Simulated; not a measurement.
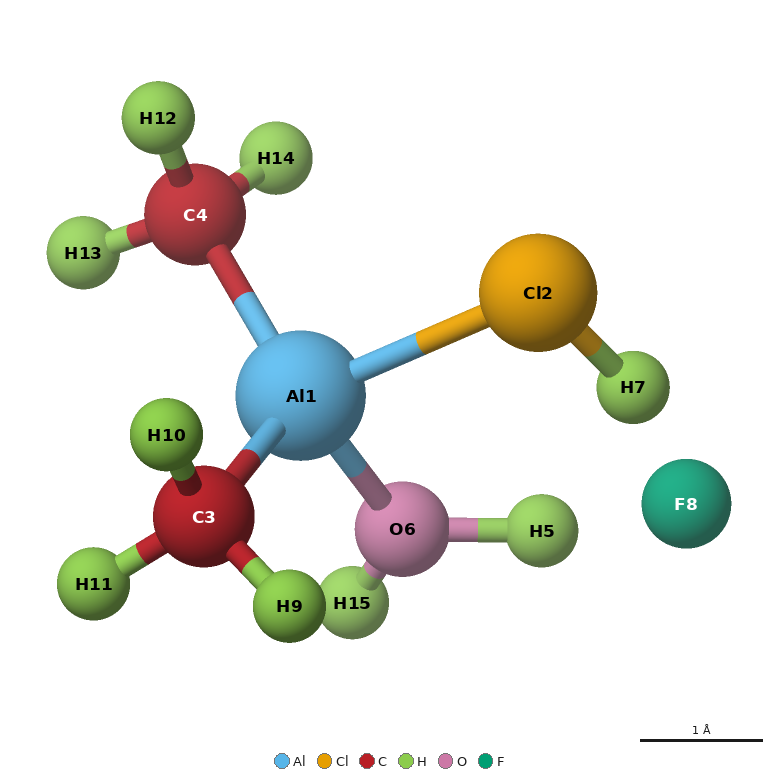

Simulated data, not a measurement (program: the program).

Atoms carry their numbers in the input. Geometry: start.

### Describe the coordination of atom 2.

Cl2 has 2 neighbours (Al1 at 2.27, H7 at 1.36 Å); the arrangement is bent.

### Describe the coordination of atom 4.

C4 has 4 neighbours (Al1 at 1.95, H12 at 1.10, H13 at 1.10, H14 at 1.10 Å); the arrangement is tetrahedral.

### How are the neighbours of atom 6 arranged?

O6 has 3 neighbours (Al1 at 1.80, H5 at 1.14, H15 at 0.96 Å); the arrangement is trigonal planar.

### How are the neighbours of atom 3 arranged?

C3 has 4 neighbours (Al1 at 1.95, H9 at 1.10, H10 at 1.10, H11 at 1.10 Å); the arrangement is tetrahedral.

Timing: the PBE0-D4/def2-SVP run behind this (15 atoms in its input) took 3.8 min on 4 threads of AMD EPYC 7R13. The host was shared, and the program was a development build.
